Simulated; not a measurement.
# GeBr: from a guess to a relaxed structure

Where does this trial cell of GeBr go when cell and atoms are let free?

Method: DFT PBE, scalar-relativistic, plane waves, PAW.

**1. The system as given**

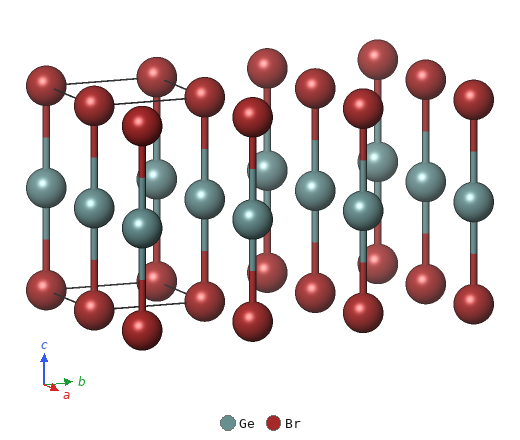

Start, viewed slightly off an axis; germanium teal, bromine red. 2×3×1 cells are drawn. Atoms on the faces are drawn again on the opposite ones.

Structure file:

```
Ge Br
1.0
     3.15910    0.00000    0.00000
     0.00000    3.15910    0.00000
     0.00000    0.00000    5.44693
Ge Br
1 1
Direct
  0.00000 0.00000 0.50000
  0.00000 0.00000 0.00000
```

The cell is invented: random cell by space group and Wyckoff sites (P4/mmm, No. 123). Its size is a rough estimate.

**2. The guess as it stands, on a coarse mesh**

input.yaml reads:

```yaml
crystal:
  lattice:
    - [3.15909943, 0.0, 0.0]
    - [0.0, 3.15909943, 0.0]
    - [0.0, 0.0, 5.44693105]
  atoms:
    - { symbol: Ge, position: [0.0, 0.0, 0.5] }
    - { symbol: Br, position: [0.0, 0.0, 0.0] }
basis:
  ecutwfc: 420
kpoints:
  mp_grid: { grid: [6, 6, 4] }
hamiltonian:
  xc: pbe
scf:
  occupations: { method: gaussian, width: 0.1 }
  lower_state_search: "off"
output:
  forces: true
  stress: true
  eigenvalues: true
```

Run with:

```sh
> dft run input.yaml --threads 1 --pin off --max-ram 2560MiB --backend cpu --events-out ev --progress --plain --runs-dir out
```

Output, shortened:

```text
[...]
SCF converged after 6 iterations
Free energy (F): -7077.692372 eV
[...]
E sigma→0 (E₀):  -7077.687540 eV
Entropy (-TS):   -0.009665 eV (-4.833 meV/atom)
Fermi energy:    5.348884 eV
[...]
--- Forces (eV/Å), atoms counted from 1 ---
  atom   1  Ge    -0.00000000     0.00000000     0.00000000
  atom   2  Br    -0.00000000    -0.00000000     0.00000000
[...]
--- Stress (GPa, compression-positive) ---
       -0.421380       0.000000       0.000000
        0.000000      -0.421380       0.000000
        0.000000       0.000000      -0.087253
  P = ⅓ Tr σ = -0.3100 GPa (-3.100 kbar)
--- Band table (eV; the first three rows and the last of 30) ---
  k-point 0: bands = ["-19.3829", "-19.3250", "-19.3250", "-19.2935", "-19.2368", "-10.2179", "-3.2895", "-0.1828", "4.9366", "4.9366", "10.1551", "10.6004", "10.6004", "11.9732", "13.3414"]
[...]
```

Run time: 3.7 s. Hardware: 1 thread of Intel Xeon at 2.50GHz (Skylake/Cascade Lake), shared host; peak memory 0.34 GiB.

Read-out: pressure -0.3 GPa, largest force 0.00 eV/Å, gap on this mesh none (metal). A guess like this is first relaxed loosely on the coarse mesh.

**3. Rough relaxation on the coarse mesh**

Edit input.yaml of step 2 so:

```diff
@@ -21 +21,6 @@
   eigenvalues: true
+relax:
+  adjacent_minimum: "off"
+  f_tol: 0.04
+  max_steps: 70
+  cell: { stress_tol: 0.4 }
```

Run with:

```sh
> dft run input.yaml --threads 1 --pin off --max-ram 2560MiB --backend cpu --events-out ev --progress --plain --runs-dir out
```

Output:

```text
Warning: RAYON_NUM_THREADS=1 ignored (pool sized by the plan → 1); use --threads N
Engine: dft, x86_64-unknown-linux-gnu
Pseudopotentials: kind: paw
Pseudopotential: Ge, paw, valence charge 14, recommended cutoff 420 eV (normal), Ge.paw
Pseudopotential: Br, paw, valence charge 7, recommended cutoff 420 eV (normal), Br.paw
Functional definition: PBE
  parameter kappa = 0.804
  parameter beta = 0.06672455060314922
  exchange = pbe_x(kappa = kappa, mu = beta*pi^2/3)
  correlation = pbe_c(beta = beta)
Crystal: 2 atoms, lattice volume = 54.360 Å³
Basis set: ecut = 420 eV, 1051 PW (Γ), exchange–correlation on 48×48×80 points (8 copies of the dense FFT grid, shifted against one another)
Bands: 15, of which v1, the nominal top of the filled ones, is band 11 counted from 1 (10 counted from 0)
Symmetry: 16 space group operations
Space group: P4/mmm (ITA 123), of the structure as read, at distance tolerance 3.8e-5 Å
k-points: 30 of 144
Non-local potential: Ge, projectors of the file, l = 0: 2, l = 1: 2, l = 2: 3, l = 3: 1
Non-local potential: Br, projectors of the file, l = 0: 2, l = 1: 2, l = 2: 2
PAW form: soft (Blöchl's): semilocal exchange-correlation on the pseudo side does not see the compensation charge
PAW one-centre angular grid: Ge, 590 points (default); XC on 64 Gauss nodes
PAW one-centre angular grid: Br, 110 points (default); XC on 64 Gauss nodes
Initial density: superposition of atomic densities (neutral atoms: chi_scale 0, normalization atom), corrected by the library's trained network
Initial wavefunctions: pseudopotential atomic-orbital guess
Functional: x = pbe(κ = 0.804, μ = 0.2195149727645171), c = pbe(β = 0.06672455060314922)
SCF iter   1: F=—  HF=-7077.697589 eV  |F-HF|=—  |Δ(HF+E_count)|=         —  Δρ=4.52e-3  dr2=3.46e-2  ethr=1.77e-3  ⟨swp⟩=6.1  Hψ=2420  notcnv=0
preconditioner: auto → LDOS  [metal: Δε(μ)=0.078 eV  Ē_g=10.831 eV  σ=0.100 eV  W_gap=0.37  n_scr=16 (ndim 8)  ℏωp=16.7 eV  f_vac=0.018  D(μ)=1.39/eV (n_scr^D=6)  β→1.0]
SCF iter   2: F=—  HF=-7077.692545 eV  |F-HF|=—  |Δ(HF+E_count)|=   5.04e-3  Δρ=7.72e-4  dr2=2.80e-4  ethr=1.65e-4  ⟨swp⟩=1.5  Hψ=706  notcnv=0
SCF iter   3: F=—  HF=-7077.692622 eV  |F-HF|=—  |Δ(HF+E_count)|=   7.76e-5  Δρ=6.96e-4  dr2=2.88e-4  ethr=1.33e-6  ⟨swp⟩=2.4  Hψ=765  notcnv=0
SCF iter   4: F=—  HF=-7077.692400 eV  |F-HF|=—  |Δ(HF+E_count)|=   2.22e-4  Δρ=8.20e-5  dr2=4.40e-6  ethr=1.33e-6  ⟨swp⟩=2.0  Hψ=731  notcnv=0
SCF iter   5: F=—  HF=-7077.692372 eV  |F-HF|=—  |Δ(HF+E_count)|=   2.82e-5  Δρ=2.41e-5  dr2=3.42e-7  ethr=2.10e-8  ⟨swp⟩=2.1  Hψ=738  notcnv=0
SCF iter   6: F=-7077.692372 eV  HF=-7077.692372 eV  |F-HF|=3.97e-9  |Δ(HF+E_count)|=   8.03e-8  Δρ=4.22e-6  dr2=1.25e-8  ethr=4.76e-10  ⟨swp⟩=7.4  Hψ=2123  notcnv=0
SCF 1 converged in 6 iterations: F = -7077.692372 eV  dr2 = 1.25e-8
relax step   1: F+E_penalty+E_count = -7077.69237237 eV  Δ(F+E_penalty+E_count) = +0.000e0 eV  max|allowed force component| = 1.541e-32 eV/Å  Δτ_max = 0.0000 Å  P = -0.310 GPa  Ω = 54.360 Å³  (6 SCF iters, dr2 threshold 1.00e-7 eV, accepted)
Crystal: 2 atoms, lattice volume = 53.688 Å³
Initial density: handed on by an earlier stage of this run
Initial wavefunctions: those handed on with the density
iter 1 solved again at ethr=8.46e-5 eV; its pass at ethr=3.10e-3 eV (dr2=1.78e-2 eV) is discarded
SCF iter   1: F=—  HF=-7077.696272 eV  |F-HF|=—  |Δ(HF+E_count)|=         —  Δρ=2.69e-3  dr2=1.75e-2  ethr=8.46e-5  ⟨swp⟩=1.3  Hψ=2428  notcnv=0
preconditioner: auto → LDOS  [metal: Δε(μ)=0.086 eV  Ē_g=10.891 eV  σ=0.100 eV  W_gap=0.41  n_scr=16 (ndim 8)  ℏωp=16.8 eV  f_vac=0.010  D(μ)=1.41/eV (n_scr^D=6)  β→1.0]
SCF iter   2: F=—  HF=-7077.693810 eV  |F-HF|=—  |Δ(HF+E_count)|=   2.46e-3  Δρ=4.34e-4  dr2=1.24e-4  ethr=8.34e-5  ⟨swp⟩=1.0  Hψ=451  notcnv=0
SCF iter   3: F=—  HF=-7077.693793 eV  |F-HF|=—  |Δ(HF+E_count)|=   1.67e-5  Δρ=1.83e-4  dr2=3.28e-5  ethr=5.91e-7  ⟨swp⟩=2.0  Hψ=768  notcnv=0
SCF iter   4: F=—  HF=-7077.693790 eV  |F-HF|=—  |Δ(HF+E_count)|=   2.98e-6  Δρ=6.00e-5  dr2=1.53e-6  ethr=1.56e-7  ⟨swp⟩=2.1  Hψ=703  notcnv=0
SCF iter   5: F=-7077.693790 eV  HF=-7077.693790 eV  |F-HF|=2.83e-8  |Δ(HF+E_count)|=   3.70e-7  Δρ=1.64e-5  dr2=1.46e-7  ethr=9.52e-10  ⟨swp⟩=7.2  Hψ=2355  notcnv=0
SCF 2 converged in 5 iterations: F = -7077.693790 eV  dr2 = 1.46e-7
relax step   2: F+E_penalty+E_count = -7077.69378971 eV  Δ(F+E_penalty+E_count) = -1.417e-3 eV  max|allowed force component| = 9.861e-32 eV/Å  Δτ_max = 0.0000 Å  P = -0.029 GPa  Ω = 53.688 Å³  energy of the carried Pulay correction = +6.512e-5 eV  (5 SCF iters, dr2 threshold 2.00e-7 eV, accepted)
Crystal: 2 atoms, lattice volume = 52.179 Å³
Basis set: ecut = 420 eV, 1035 PW (Γ), exchange–correlation on 48×48×80 points (8 copies of the dense FFT grid, shifted against one another)
iter 1 solved again at ethr=3.80e-4 eV; its pass at ethr=3.10e-3 eV (dr2=7.97e-2 eV) is discarded
SCF iter   1: F=—  HF=-7077.709030 eV  |F-HF|=—  |Δ(HF+E_count)|=         —  Δρ=5.77e-3  dr2=7.98e-2  ethr=3.80e-4  ⟨swp⟩=1.0  Hψ=2968  notcnv=0
preconditioner: auto → none  [insulator: Δε(μ)=0.223 eV  Ē_g=10.986 eV  σ=0.100 eV  W_gap=0.53  n_scr=16 (ndim 8)  ℏωp=17.0 eV  f_vac=0.008  D(μ)=1.23/eV (n_scr^D=6)  ε∞_Penn≈3.4]
SCF iter   2: F=—  HF=-7077.696460 eV  |F-HF|=—  |Δ(HF+E_count)|=   1.26e-2  Δρ=9.13e-4  dr2=1.27e-3  ethr=3.80e-4  ⟨swp⟩=1.6  Hψ=468  notcnv=0
SCF iter   3: F=—  HF=-7077.696321 eV  |F-HF|=—  |Δ(HF+E_count)|=   1.39e-4  Δρ=4.01e-4  dr2=1.25e-4  ethr=6.06e-6  ⟨swp⟩=1.8  Hψ=564  notcnv=0
SCF iter   4: F=—  HF=-7077.696316 eV  |F-HF|=—  |Δ(HF+E_count)|=   5.01e-6  Δρ=5.03e-5  dr2=9.89e-7  ethr=5.96e-7  ⟨swp⟩=2.2  Hψ=574  notcnv=0
iter 5 did not close the SCF: its close was put off for the readings that it lacked (scf_convergence_deferred on its scf_iter line)
SCF iter   5: F=-7077.696317 eV  HF=-7077.696317 eV  |F-HF|=7.54e-8  |Δ(HF+E_count)|=   3.02e-7  Δρ=1.19e-5  dr2=4.38e-8  ethr=4.71e-9  ⟨swp⟩=2.2  Hψ=627  notcnv=0
SCF iter   6: F=-7077.696317 eV  HF=-7077.696317 eV  |F-HF|=1.15e-9  |Δ(HF+E_count)|=   9.47e-8  Δρ=3.58e-6  dr2=5.06e-9  ethr=2.08e-10  ⟨swp⟩=4.1  Hψ=2045  notcnv=0
SCF 3 converged in 6 iterations: F = -7077.696317 eV  dr2 = 5.06e-9
relax step   3: F+E_penalty+E_count = -7077.69631667 eV  Δ(F+E_penalty+E_count) = -2.527e-3 eV  max|allowed force component| = 5.239e-32 eV/Å  Δτ_max = 0.0000 Å  P = +0.534 GPa  Ω = 52.179 Å³  energy of the carried Pulay correction = +2.133e-4 eV  (6 SCF iters, dr2 threshold 2.00e-7 eV, accepted)
Crystal: 2 atoms, lattice volume = 51.765 Å³
Basis set: ecut = 420 eV, 1003 PW (Γ), exchange–correlation on 48×48×80 points (8 copies of the dense FFT grid, shifted against one another)
iter 1 solved again at ethr=7.25e-5 eV; its pass at ethr=3.10e-3 eV (dr2=1.52e-2 eV) is discarded
SCF iter   1: F=—  HF=-7077.699427 eV  |F-HF|=—  |Δ(HF+E_count)|=         —  Δρ=2.54e-3  dr2=1.46e-2  ethr=7.25e-5  ⟨swp⟩=1.6  Hψ=2840  notcnv=0
preconditioner: auto → none  [insulator: Δε(μ)=0.152 eV  Ē_g=11.052 eV  σ=0.100 eV  W_gap=0.58  n_scr=16 (ndim 8)  ℏωp=17.1 eV  f_vac=0.008  D(μ)=1.34/eV (n_scr^D=6)  ε∞_Penn≈3.4]
SCF iter   2: F=—  HF=-7077.697359 eV  |F-HF|=—  |Δ(HF+E_count)|=   2.07e-3  Δρ=6.76e-4  dr2=9.21e-4  ethr=6.94e-5  ⟨swp⟩=1.0  Hψ=450  notcnv=0
SCF iter   3: F=—  HF=-7077.697233 eV  |F-HF|=—  |Δ(HF+E_count)|=   1.26e-4  Δρ=1.96e-4  dr2=2.40e-5  ethr=4.39e-6  ⟨swp⟩=1.5  Hψ=470  notcnv=0
SCF iter   4: F=—  HF=-7077.697219 eV  |F-HF|=—  |Δ(HF+E_count)|=   1.36e-5  Δρ=4.90e-5  dr2=1.17e-6  ethr=1.14e-7  ⟨swp⟩=2.1  Hψ=761  notcnv=0
iter 5 did not close the SCF: its close was put off for the readings that it lacked (scf_convergence_deferred on its scf_iter line)
SCF iter   5: F=-7077.697219 eV  HF=-7077.697219 eV  |F-HF|=5.88e-8  |Δ(HF+E_count)|=   6.92e-7  Δρ=1.37e-5  dr2=6.68e-8  ethr=5.58e-9  ⟨swp⟩=2.0  Hψ=746  notcnv=0
SCF iter   6: F=-7077.697219 eV  HF=-7077.697219 eV  |F-HF|=3.46e-11  |Δ(HF+E_count)|=   7.80e-8  Δρ=2.28e-6  dr2=2.73e-9  ethr=3.18e-10  ⟨swp⟩=3.2  Hψ=1689  notcnv=0
SCF 4 converged in 6 iterations: F = -7077.697219 eV  dr2 = 2.73e-9
relax step   4: F+E_penalty+E_count = -7077.69721884 eV  Δ(F+E_penalty+E_count) = -9.022e-4 eV  max|allowed force component| = 4.930e-32 eV/Å  Δτ_max = 0.0000 Å  P = +0.552 GPa  Ω = 51.765 Å³  energy of the carried Pulay correction = +2.527e-4 eV  (6 SCF iters, dr2 threshold 2.00e-7 eV, accepted)
Crystal: 2 atoms, lattice volume = 52.690 Å³
Basis set: ecut = 420 eV, 1043 PW (Γ), exchange–correlation on 48×48×80 points (8 copies of the dense FFT grid, shifted against one another)
iter 1 solved again at ethr=5.24e-5 eV; its pass at ethr=3.10e-3 eV (dr2=1.10e-2 eV) is discarded
SCF iter   1: F=—  HF=-7077.700690 eV  |F-HF|=—  |Δ(HF+E_count)|=         —  Δρ=2.03e-3  dr2=1.10e-2  ethr=5.24e-5  ⟨swp⟩=1.0  Hψ=2642  notcnv=0
preconditioner: auto → none  [insulator: Δε(μ)=0.115 eV  Ē_g=11.015 eV  σ=0.100 eV  W_gap=0.58  n_scr=16 (ndim 8)  ℏωp=17.0 eV  f_vac=0.010  D(μ)=0.95/eV (n_scr^D=2)  ε∞_Penn≈3.4]
SCF iter   2: F=—  HF=-7077.698676 eV  |F-HF|=—  |Δ(HF+E_count)|=   2.01e-3  Δρ=6.28e-4  dr2=9.60e-4  ethr=5.22e-5  ⟨swp⟩=1.0  Hψ=450  notcnv=0
SCF iter   3: F=—  HF=-7077.698529 eV  |F-HF|=—  |Δ(HF+E_count)|=   1.47e-4  Δρ=1.69e-4  dr2=1.84e-5  ethr=4.57e-6  ⟨swp⟩=1.7  Hψ=486  notcnv=0
SCF iter   4: F=—  HF=-7077.698511 eV  |F-HF|=—  |Δ(HF+E_count)|=   1.79e-5  Δρ=7.74e-5  dr2=1.10e-5  ethr=8.76e-8  ⟨swp⟩=2.9  Hψ=779  notcnv=0
SCF iter   5: F=—  HF=-7077.698510 eV  |F-HF|=—  |Δ(HF+E_count)|=   1.48e-6  Δρ=4.29e-5  dr2=4.13e-6  ethr=5.25e-8  ⟨swp⟩=1.0  Hψ=450  notcnv=0
SCF iter   6: F=-7077.698509 eV  HF=-7077.698509 eV  |F-HF|=9.15e-9  |Δ(HF+E_count)|=   6.58e-7  Δρ=3.59e-6  dr2=6.72e-9  ethr=9.52e-10  ⟨swp⟩=4.7  Hψ=1844  notcnv=0
SCF 5 converged in 6 iterations: F = -7077.698509 eV  dr2 = 6.72e-9
relax step   5: F+E_penalty+E_count = -7077.69850914 eV  Δ(F+E_penalty+E_count) = -1.290e-3 eV  max|allowed force component| = 1.109e-31 eV/Å  Δτ_max = 0.0000 Å  P = -0.062 GPa  Ω = 52.690 Å³  energy of the carried Pulay correction = +1.592e-4 eV  (6 SCF iters, dr2 threshold 2.00e-7 eV, accepted)
Initial wavefunctions: pseudopotential atomic-orbital guess (no wavefunctions were taken with the density)
iter 1 solved again at ethr=2.14e-7 eV; its pass at ethr=3.10e-3 eV (dr2=4.50e-5 eV) is discarded
SCF iter   1: F=—  HF=-7077.697440 eV  |F-HF|=—  |Δ(HF+E_count)|=         —  Δρ=3.18e-4  dr2=1.17e-6  ethr=2.14e-7  ⟨swp⟩=3.8  Hψ=3751  notcnv=0
preconditioner: auto → none  [insulator: Δε(μ)=0.104 eV  Ē_g=10.986 eV  σ=0.100 eV  W_gap=0.52  n_scr=16 (ndim 8)  ℏωp=17.0 eV  f_vac=0.008  D(μ)=1.10/eV (n_scr^D=2)  ε∞_Penn≈3.4]
SCF iter   2: F=—  HF=-7077.698098 eV  |F-HF|=—  |Δ(HF+E_count)|=   6.58e-4  Δρ=1.59e-4  dr2=3.12e-7  ethr=5.56e-9  ⟨swp⟩=2.7  Hψ=809  notcnv=0
SCF iter   3: F=—  HF=-7077.698318 eV  |F-HF|=—  |Δ(HF+E_count)|=   2.20e-4  Δρ=2.38e-5  dr2=1.02e-8  ethr=1.49e-9  ⟨swp⟩=2.2  Hψ=637  notcnv=0
iter 4 did not close the SCF: its close was put off for the readings that it lacked (scf_convergence_deferred on its scf_iter line)
SCF iter   4: F=-7077.698323 eV  HF=-7077.698323 eV  |F-HF|=6.37e-11  |Δ(HF+E_count)|=   4.93e-6  Δρ=1.08e-6  dr2=3.43e-10  ethr=4.84e-11  ⟨swp⟩=2.0  Hψ=753  notcnv=0
iter 5 did not close the SCF: its close was put off for the readings that it lacked (scf_convergence_deferred on its scf_iter line)
SCF iter   5: F=-7077.698323 eV  HF=-7077.698323 eV  |F-HF|=1.19e-9  |Δ(HF+E_count)|=  8.26e-10  Δρ=4.79e-7  dr2=3.72e-11  ethr=1.63e-12  ⟨swp⟩=2.1  Hψ=748  notcnv=0
SCF iter   6: F=-7077.698323 eV  HF=-7077.698323 eV  |F-HF|=6.37e-12  |Δ(HF+E_count)|=   1.20e-9  Δρ=5.82e-8  dr2=2.51e-12  ethr=1.00e-12  ⟨swp⟩=2.8  Hψ=1291  notcnv=0
SCF 6 converged in 6 iterations: F = -7077.698323 eV  dr2 = 2.51e-12
relax step   6: F+E_penalty+E_count = -7077.69832338 eV  Δ(F+E_penalty+E_count) = +1.858e-4 eV  max|allowed force component| = 1.233e-32 eV/Å  Δτ_max = 0.0000 Å  P = -0.060 GPa  Ω = 52.690 Å³  stress off target by 1.26e-1 GPa  SCF on the basis re-selected at this cell (its energy is not comparable with the rows above)  (6 SCF iters)
basis re-selected at this cell: Δ(F+E_penalty+E_count) = +1.858e-4 eV, ΔP = +0.003 GPa vs the last step (what re-selecting the basis moved, of the pressure what is left beyond the Pulay correction that the steps carried, after the strain that the cell walked since its last selection, with what the two solves' SCF thresholds leave and, on support functions, any second-order correction that the steps lacked; it is no measure of the basis error at this ecutwfc). This SCF's stress stands 1.26e-1 GPa from its target on what of the cell is left free (relax.cell.stress_tol is 4.00e-1 GPa) and its largest allowed force component is 1.23e-32 eV/Å (relax.f_tol is 4.00e-2 eV/Å): within both
SCF converged after 6 iterations
Free energy (F): -7077.698323 eV
Harris-Foulkes:  -7077.698323 eV  (|F-HF|=6.37e-12)
Internal energy: -7077.692828 eV  (E = F + TS)
E sigma→0 (E₀):  -7077.695576 eV
Entropy (-TS):   -0.005496 eV (-2.748 meV/atom)
Fermi energy:    5.739917 eV
--- Per-component energies (eV) ---
  E_band       = -188.377660
  E_kinetic    = 240.895406
  E_local      = -2830.808640  (includes V_loc(G=0)·N_el)
  E_nonlocal   = 484.363375
  E_hartree    = 1199.197549
  E_xc         = -337.869951
  E_vxc        = -165.152198  (∫ρ·V_xc dr)
  E_paw        = -4262.036844  (= ΣΔE_a)
  E_vpaw       = -316.070950  (= ΣTr[D̂ρ^β])
  E_aug_tail   = 0.000240  (compensation charges beyond the density's cutoff)
  E_ewald      = -1571.433963
  E_smearing   = -0.005496  (= −TS)
  E_closure    = 0.000000  (closes the sum)
  Σ components = -7077.698323   (vs F -7077.698323, Δ=0.00e0)
--- Forces (eV/Å), atoms counted from 1 ---
  atom   1  Ge    -0.00000000     0.00000000     0.00000000
  atom   2  Br    -0.00000000     0.00000000     0.00000000
  max |Σ_I F_I| component: 1.11e-31 eV/Å
--- Stress (GPa, compression-positive) ---
       -0.026829       0.000000       0.000000
        0.000000      -0.026829       0.000000
        0.000000       0.000000      -0.125554
  P = ⅓ Tr σ = -0.0597 GPa (-0.597 kbar)
--- Band table (eV; the first three rows and the last of 30) ---
  k-point 0: bands = ["-18.9490", "-18.8827", "-18.8827", "-18.8492", "-18.7778", "-10.0768", "-3.1617", "0.0936", "5.4527", "5.4527", "10.0063", "11.3544", "11.3544", "12.6868", "13.8986"]
  k-point 1: bands = ["-18.9482", "-18.8827", "-18.8827", "-18.8492", "-18.7778", "-10.0459", "-3.7073", "1.3707", "5.4861", "5.4861", "7.9053", "11.1392", "11.1392", "12.8858", "14.1462"]
  k-point 2: bands = ["-18.9474", "-18.8827", "-18.8827", "-18.8492", "-18.7778", "-10.0139", "-4.1014", "3.2075", "5.5204", "5.5204", "5.5663", "10.9409", "10.9409", "13.1422", "14.6420"]
  k-point 29: bands = ["-18.9131", "-18.9013", "-18.9013", "-18.8190", "-18.7515", "-8.2566", "-0.3092", "1.7876", "1.7876", "4.8903", "4.8903", "5.4913", "8.8611", "10.6925", "11.0842"]
--- Relaxed structure (5 steps of the walk, 5 accepted, 1 SCFs on fresh bases) ---
  F+E_penalty+E_count = -7077.69832338 eV   max|allowed force component| = 1.233e-32 eV/Å   (the final SCF, on the basis selected at the relaxed cell)
  cell:  # Å, volume = 52.6897 Å³
    - [3.086559454578506, -3.212237297593782e-34, 0.0]
    - [-3.212237297593782e-34, 3.086559454578506, 0.0]
    - [0.0, 0.0, 5.530650939201279]
  atoms:
    - { symbol: Ge, position: [-2.3814267363053387e-37, -5.953566840779592e-38, 0.5] }
    - { symbol: Br, position: [2.3814267363053387e-37, 5.953566840779592e-38, 0.0] }
```

Run time: 21 s. Hardware: 1 thread of Intel Xeon at 2.50GHz (Skylake/Cascade Lake), shared host; peak memory 0.35 GiB.

The steps of the relaxation:

```csv
step,E - E(step 1) (eV/cell),largest force component (eV/Å),pressure (GPa),volume (Å³)
1,0.0000,0.0000,-0.31,54.36
2,-0.0014,0.0000,-0.03,53.69
3,-0.0039,0.0000,0.53,52.18
4,-0.0048,0.0000,0.55,51.77
5,-0.0061,0.0000,-0.06,52.69
6,-0.0060,0.0000,-0.06,52.69
```

Step 1 is the start. Step 6 repeats the geometry before it on a plane-wave basis chosen anew for that cell, so its energy need not be comparable with the rows above.

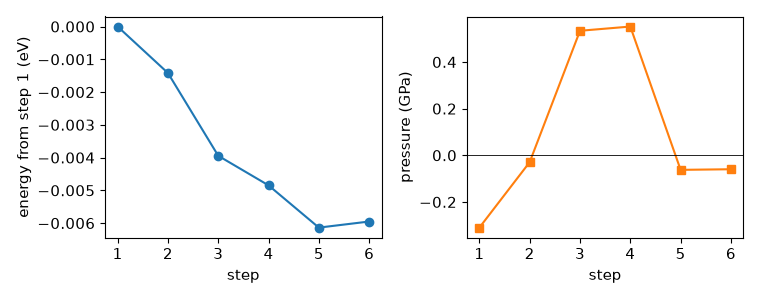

Energy and pressure along the relaxation.

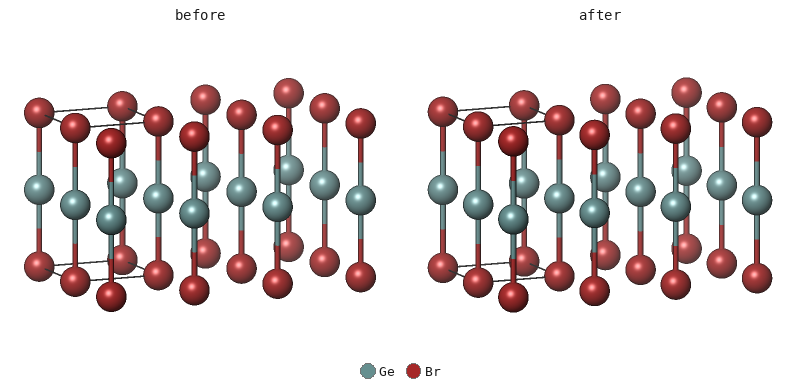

The structure before (left) and after (right) the relaxation, drawn at the same scale.

|  | before | after | change |
| --- | --- | --- | --- |
| a (Å) | 3.159 | 3.087 | -2.3 % |
| b (Å) | 3.159 | 3.087 | -2.3 % |
| c (Å) | 5.447 | 5.531 | +1.5 % |
| volume (Å³/atom) | 27.18 | 26.34 | -3.1 % |
| shortest distance (Å) | 2.723 | 2.765 | +1.5 % |
| space group (0.01 Å) | P4/mmm | P4/mmm | same |

The run keeps the 16 symmetry operations of the start, so it could not have lowered the symmetry.

[end of part 1 of 3]
